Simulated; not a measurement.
# 39B₂O₃–34SiO₂–13K₂O–13Al₂O₃ (mol %) glass: pair distribution functions

A 39B₂O₃–34SiO₂–13K₂O–13Al₂O₃ (mol %) glass at 2.35 g/cm³. The cell comes from a melt at 3000 K, run with Guillot and Sator's pair potential (2007) with the boron terms of Wang and co-workers (2018) and cooled to 300 K at 50 K/ps; the structure is a snapshot at 300 K. g(r) compares the number of pairs at each distance with that of a uniform spread of atoms, here smoothed by 0.05 Å. Other pairs aren't drawn.

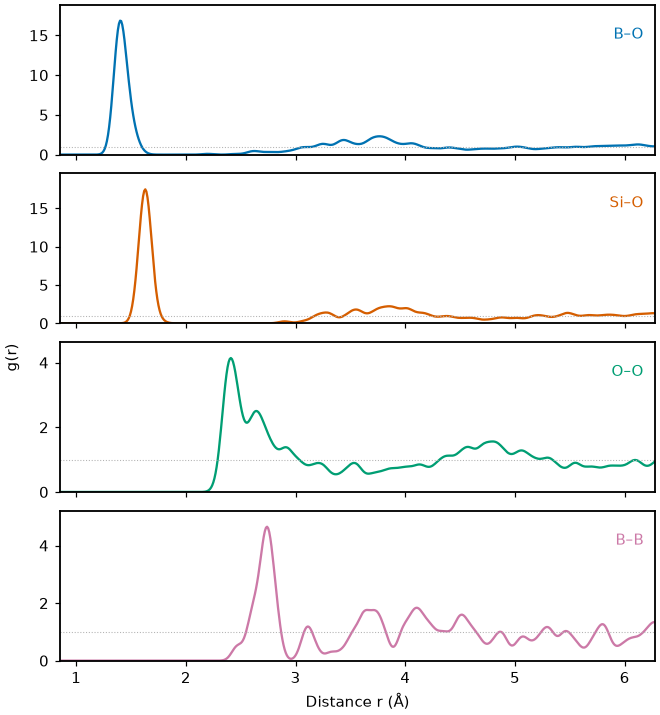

The B–O bonds average 1.43 Å, with a spread of 0.05 Å, and no B–O pair lies between 1.61 and 2.20 Å, so neighbours can be counted without a choice of cutoff: 3.27 for each B atom on average. The Si–O bonds average 1.63 Å, with a spread of 0.03 Å, and no Si–O pair lies between 1.76 and 2.89 Å, so neighbours can be counted without a choice of cutoff: every Si atom has four. Beyond 6.3 Å, half the width of the box, the cell's own copies would show.

Values given without a source come from calculations.

Measured cost: 2 min on 4 threads of Arm Neoverse N1, shared host (SCF and DOS, PBE, K10Al10Si13B30O91, 154 atoms, k-mesh 1×1×1, cutoff 420 eV).
